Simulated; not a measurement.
# Neighbours in AgF, shell by shell

AgF, hexagonal, space group P6₃/mmc (No. 194), a = 3.037 Å and c = 6.864 Å. The picture shows the structure after relaxing cell and atoms with PBEsol.

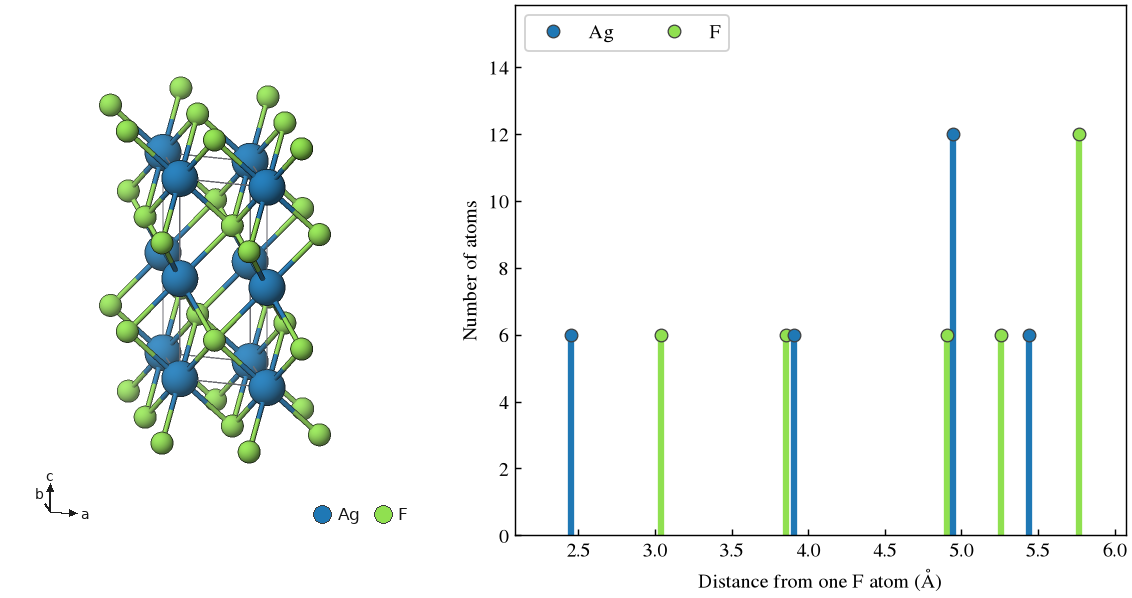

Counting outward from one F, the atoms come in shells: 6 Ag at 2.45 Å, 6 F at 3.04 Å, 6 F at 3.85 Å and 6 Ag at 3.90 Å. A pair distribution function has its peaks at these distances, each broadened by the atoms' motion. The nearest other F atoms lie 3.04 Å away, 1.24 times as far as the first shell.

| distance (Å) | element | atoms |
| --- | --- | --- |
| 2.454 | Ag | 6 |
| 3.037 | F | 6 |
| 3.854 | F | 6 |
| 3.905 | Ag | 6 |
| 4.907 | F | 6 |
| 4.947 | Ag | 12 |
| 5.261 | F | 6 |
| 5.439 | Ag | 6 |
| 5.771 | F | 12 |

This arrangement was built for the calculation; it isn't taken from a measured crystal.

The run (cell relaxation, PBEsol, AgF, 4 atoms, k-mesh 15×15×6, cutoff 420 eV) took 33 s on 8 threads of Arm Neoverse N1, overloaded host.
